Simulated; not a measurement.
# Atoms in BaZrSe₃

BaZrSe₃, tetragonal, space group I4/mcm (No. 140), with a = 7.155 Å and c = 10.692 Å. The picture shows the structure after relaxing cell and atoms with PBEsol.

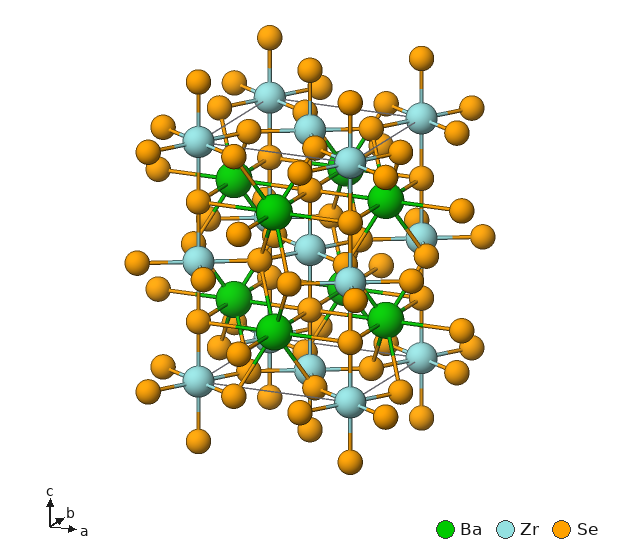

Atoms beyond the cell are drawn where they complete the neighbours of those inside.

**How many Se atoms surround each Ba, and how far away?** Eight Se, four at 3.24 Å and four at 3.58 Å.

**How many Se atoms surround each Zr, and how are they arranged?** Six Se, at the corners of an octahedron, 2.62–2.67 Å away.

This arrangement was built for the calculation; it isn't taken from a measured crystal.

The run (cell relaxation, PBEsol, BaZrSe3, 10 atoms, k-mesh 6×6×6, cutoff 420 eV) took 26 s on 4 threads of Arm Neoverse V2, shared host.
